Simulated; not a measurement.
HfZr$_{2}$Si$_{3}$: single-point calculation

The run: single-point calculation of HfZr$_{2}$Si$_{3}$ (P6/mmm, 6 atoms in the cell). Method and program: DFT PBE, scalar-relativistic, plane waves, PAW, no spin polarisation.

The structure was made by a generator, so it may or may not be a known phase. Figures and captions count atoms from 1; the log counts them from 0 in places.

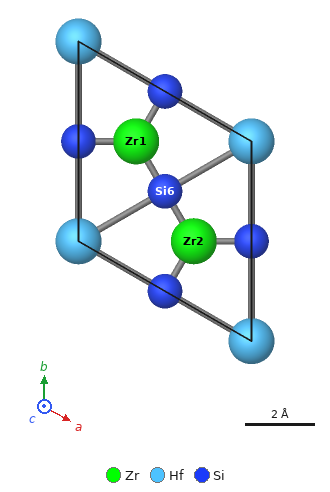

The structure as given in the input (ball-and-stick view of the cell of the calculation, along the c axis; atoms are numbered from 1 in the order of the input).

The input:
```yaml
crystal:
  lattice:
    - [5.85817928, 0.0, 0.0]
    - [-2.92908964, 5.07333208, 0.0]
    - [0.0, 0.0, 3.70614209]
  atoms:
    - { symbol: Zr, position: [0.33333333, 0.66666667, 0.5] }
    - { symbol: Zr, position: [0.66666667, 0.33333333, 0.5] }
    - { symbol: Hf, position: [0.0, 0.0, 0.5] }
    - { symbol: Si, position: [0.5, 0.0, 0.5] }
    - { symbol: Si, position: [0.0, 0.5, 0.5] }
    - { symbol: Si, position: [0.5, 0.5, 0.5] }
basis:
  ecutwfc: 420
kpoints:
  mp_grid: { grid: [3, 3, 6] }
hamiltonian:
  xc: pbe
scf:
  occupations: { method: gaussian, width: 0.1 }
  lower_state_search: "off"
output:
  forces: true
  stress: true
  eigenvalues: true
```

Hardware: 1 thread of Arm Neoverse V2, 24 GiB of memory available, shared host.

Command:
```bash
dft run input.yaml --threads 1 --pin off --max-ram 2560MiB --backend cpu --events-out ev --progress --plain --runs-dir out
```

What the program printed:
```
Engine: dft, aarch64-unknown-linux-gnu
Pseudopotentials: kind: paw
Pseudopotential: Zr, paw, valence charge 12, recommended cutoff 420 eV (normal), Zr.paw
Pseudopotential: Hf, paw, valence charge 26, recommended cutoff 420 eV (normal), Hf.paw
Pseudopotential: Si, paw, valence charge 4, recommended cutoff 420 eV (normal), Si.paw
Functional definition: PBE
  parameter kappa = 0.804
  parameter beta = 0.06672455060314922
  exchange = pbe_x(kappa = kappa, mu = beta*pi^2/3)
  correlation = pbe_c(beta = beta)
Crystal: 6 atoms, lattice volume = 110.148 Å³
Basis set: ecut = 420 eV, 2161 PW (Γ), exchange–correlation on 80×80×50 points (8 copies of the dense FFT grid, shifted against one another)
Bands: 38, of which v1, the nominal top of the filled ones, is band 31 counted from 1 (30 counted from 0)
Symmetry: 24 space group operations
Space group: P6/mmm (ITA 191), of the structure as read, at distance tolerance 4.8e-5 Å
k-points: 12 of 54
Non-local potential: Zr, projectors of the file, l = 0: 3, l = 1: 2, l = 2: 2, l = 3: 2
Non-local potential: Hf, projectors of the file, l = 0: 3, l = 1: 2, l = 2: 2, l = 3: 3
Non-local potential: Si, projectors of the file, l = 0: 2, l = 1: 2, l = 2: 2
PAW form: soft (Blöchl's): semilocal exchange-correlation on the pseudo side does not see the compensation charge
PAW one-centre angular grid: Zr, 590 points (default); XC on 64 Gauss nodes
PAW one-centre angular grid: Hf, 590 points (default); XC on 64 Gauss nodes
PAW one-centre angular grid: Si, 110 points (default); XC on 64 Gauss nodes
Initial density: superposition of atomic densities (neutral atoms: chi_scale 0, normalization atom), corrected by the library's trained network
Initial wavefunctions: pseudopotential atomic-orbital guess
Functional: x = pbe(κ = 0.804, μ = 0.2195149727645171), c = pbe(β = 0.06672455060314922)
SCF iter   1: F=—  HF=-25945.612936 eV  |F-HF|=—  |Δ(HF+E_count)|=         —  Δρ=4.56e-2  dr2=5.97e0  ethr=1.77e-3  ⟨swp⟩=6.0  Hψ=2088  notcnv=0
preconditioner: auto → Kerker (q_TF=auto, 2.479 Å⁻¹)  [metal: Δε(μ)=0.035 eV  Ē_g=8.865 eV  σ=0.100 eV  W_gap=0.19  n_scr=32 (ndim 8)  ℏωp=21.8 eV  f_vac=0.000  D(μ)=6.35/eV (n_scr^D=56)]
SCF iter   2: F=—  HF=-25945.135465 eV  |F-HF|=—  |Δ(HF+E_count)|=   4.77e-1  Δρ=2.35e-2  dr2=1.56e0  ethr=1.77e-3  ⟨swp⟩=2.0  Hψ=614  notcnv=0  defer=14
SCF iter   3: F=—  HF=-25944.955441 eV  |F-HF|=—  |Δ(HF+E_count)|=   1.80e-1  Δρ=5.51e-3  dr2=1.50e-1  ethr=1.77e-3  ⟨swp⟩=2.3  Hψ=617  notcnv=0  defer=14
SCF iter   4: F=—  HF=-25944.931853 eV  |F-HF|=—  |Δ(HF+E_count)|=   2.36e-2  Δρ=3.31e-3  dr2=4.57e-2  ethr=2.41e-4  ⟨swp⟩=2.0  Hψ=612  notcnv=0  defer=16
SCF iter   5: F=—  HF=-25944.926373 eV  |F-HF|=—  |Δ(HF+E_count)|=   5.48e-3  Δρ=1.51e-3  dr2=4.90e-3  ethr=7.37e-5  ⟨swp⟩=2.0  Hψ=558  notcnv=0  defer=16
SCF iter   6: F=—  HF=-25944.925667 eV  |F-HF|=—  |Δ(HF+E_count)|=   7.07e-4  Δρ=5.62e-4  dr2=1.01e-3  ethr=7.90e-6  ⟨swp⟩=2.0  Hψ=570  notcnv=0  defer=16
SCF iter   7: F=—  HF=-25944.925583 eV  |F-HF|=—  |Δ(HF+E_count)|=   8.34e-5  Δρ=1.21e-4  dr2=3.66e-5  ethr=1.63e-6  ⟨swp⟩=1.8  Hψ=463  notcnv=0  defer=16
SCF iter   8: F=—  HF=-25944.925477 eV  |F-HF|=—  |Δ(HF+E_count)|=   1.06e-4  Δρ=3.60e-5  dr2=3.80e-6  ethr=5.90e-8  ⟨swp⟩=2.1  Hψ=614  notcnv=0  defer=16
SCF iter   9: F=-25944.925477 eV  HF=-25944.925477 eV  |F-HF|=1.22e-8  |Δ(HF+E_count)|=   6.79e-7  Δρ=6.85e-6  dr2=6.57e-8  ethr=1.61e-10  ⟨swp⟩=9.4  Hψ=2331  notcnv=0
SCF 1 converged in 9 iterations: F = -25944.925477 eV  dr2 = 6.57e-8
  greatest PAW one-centre occupation: 1.002 electrons in one spin orbital (limit 2), on the Zr atom at site 1 (counted from 0), in its partial waves of l = 1
SCF converged after 9 iterations
Free energy (F): -25944.925477 eV
Harris-Foulkes:  -25944.925477 eV  (|F-HF|=1.22e-8)
Internal energy: -25944.890106 eV  (E = F + TS)
E sigma→0 (E₀):  -25944.907791 eV
Entropy (-TS):   -0.035371 eV (-5.895 meV/atom)
Fermi energy:    12.724177 eV
--- Per-component energies (eV) ---
  E_band       = -313.086901
  E_kinetic    = 1317.452500
  E_local      = -8866.895995  (includes V_loc(G=0)·N_el)
  E_nonlocal   = -954.265869
  E_hartree    = 3886.472123
  E_xc         = -815.731445
  E_vxc        = -823.193804  (∫ρ·V_xc dr)
  E_paw        = -14389.415525  (= ΣΔE_a)
  E_vpaw       = 1240.861980  (= ΣTr[D̂ρ^β])
  E_aug_tail   = 0.000089  (compensation charges beyond the density's cutoff)
  E_ewald      = -6122.505985
  E_smearing   = -0.035371  (= −TS)
  E_closure    = -0.000000  (closes the sum)
  Σ components = -25944.925477   (vs F -25944.925477, Δ=0.00e0)
--- Forces (eV/Å), atoms counted from 1 ---
  atom   1  Zr    -0.00000000    -0.00000000     0.00000000
  atom   2  Zr     0.00000000     0.00000000     0.00000000
  atom   3  Hf     0.00000000    -0.00000000     0.00000000
  atom   4  Si     0.00000000     0.00000000     0.00000000
  atom   5  Si    -0.00000000    -0.00000000     0.00000000
  atom   6  Si     0.00000000    -0.00000000     0.00000000
  max |Σ_I F_I| component: 1.39e-17 eV/Å
--- Stress (GPa, compression-positive) ---
      187.909283       0.000000       0.000000
        0.000000     187.909283       0.000000
        0.000000       0.000000      -7.074665
  P = ⅓ Tr σ = 122.9146 GPa (1229.146 kbar)
--- Band table (eV; the first three rows and the last of 12) ---
  k-point 0: bands = ["-50.3647", "-35.7556", "-35.5095", "-18.9637", "-18.9637", "-18.8481", "-15.7702", "-15.7702", "-15.1427", "-15.1427", "-12.9942", "-12.9690", "-0.3637", "-0.3637", "-0.3587", "-0.3587", "-0.3404", "-0.3325", "-0.3291", "4.2960", "7.7161", "7.7161", "8.1033", "8.1033", "10.4863", "10.4863", "10.8403", "10.8403", "10.9618", "12.1176", "12.6446", "12.6446", "13.0302", "14.2011", "14.6194", "15.1447", "15.1447", "15.2210"]
  k-point 1: bands = ["-50.3642", "-35.7539", "-35.5079", "-18.9621", "-18.9621", "-18.8663", "-15.7667", "-15.7667", "-15.1403", "-15.1403", "-13.0290", "-12.9995", "-0.3641", "-0.3641", "-0.3574", "-0.3574", "-0.3430", "-0.3324", "-0.3291", "4.4941", "7.7922", "7.7922", "8.1728", "8.1728", "10.0240", "10.0240", "10.8251", "11.0278", "11.0278", "12.2105", "12.2105", "12.6885", "13.4680", "14.3854", "14.6850", "14.7506", "14.7506", "15.3013"]
  k-point 2: bands = ["-50.3632", "-35.7504", "-35.5045", "-18.9589", "-18.9589", "-18.9026", "-15.7596", "-15.7596", "-15.1355", "-15.1355", "-13.0977", "-13.0600", "-0.3650", "-0.3650", "-0.3547", "-0.3547", "-0.3480", "-0.3323", "-0.3290", "4.9395", "7.9681", "7.9681", "8.3838", "8.3838", "9.3270", "9.3270", "10.3317", "11.1802", "11.1802", "11.4695", "11.4695", "13.9425", "14.2632", "14.2632", "14.3547", "15.2467", "15.4733", "15.5418"]
  k-point 11: bands = ["-50.3627", "-35.6271", "-35.6271", "-18.9568", "-18.9568", "-18.9205", "-15.7667", "-15.4436", "-15.4436", "-15.1278", "-13.1110", "-13.1110", "-0.3651", "-0.3651", "-0.3533", "-0.3533", "-0.3506", "-0.3332", "-0.3286", "6.8436", "6.9921", "6.9921", "8.3949", "8.9672", "8.9672", "9.1645", "9.1645", "9.4153", "11.2951", "12.6232", "13.7815", "13.7815", "14.0202", "14.0202", "14.4654", "14.9567", "14.9567", "16.0309"]
```

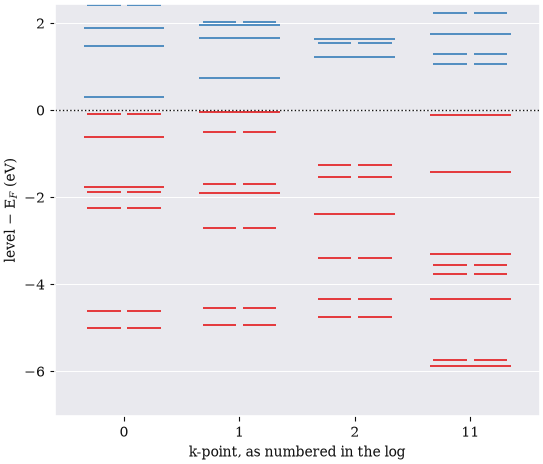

Kohn–Sham levels near the Fermi level (dotted) at the few k-points that the log prints; levels within 0.02 eV of each other stand side by side. The system is metallic on the full mesh.

Results in brief:

```csv
quantity,value
outcome,converged
space group (tolerance 0.01 Å),P6/mmm (191)
electrons treated,62
free energy,−25944.9255 eV
Fermi energy,12.724 eV
gap on the k-point mesh,none (metallic)
pressure,122.91 GPa
largest force (length of the vector),under 0.001 eV/Å
wall time,3.7 s
peak memory,0.39 GiB
```

Spin–orbit coupling is left out, which matters for Hf.
